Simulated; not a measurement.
# Ga₄Sb₃As: crystal structure

Ga₄Sb₃As, cubic, space group P4̄3m (No. 215), with a = 5.942 Å. This is the relaxed structure, by LDA.

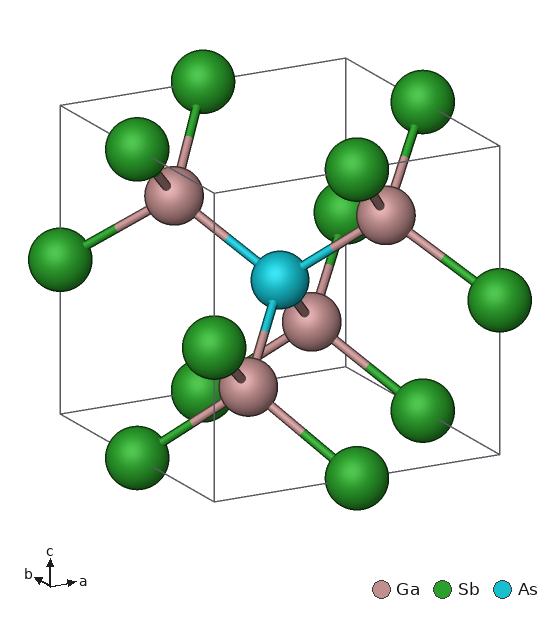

Thin lines mark the conventional cell.

## Questions

1. How many As or Sb atoms surround each Ga, and how are they arranged?
2. And seen from As: to which atoms is it bound?

## Answers

1. Three Sb and one As, at the corners of a tetrahedron, one at 2.48 Å and three at 2.60 Å.
2. To four Ga.

The structure was constructed for the calculation and doesn't come from an experiment.

Measured cost: 47 s on 4 threads of Arm Neoverse V1, shared host (cell relaxation, LDA, Ga4Sb3As, 8 atoms, k-mesh 6×6×6, cutoff 420 eV).
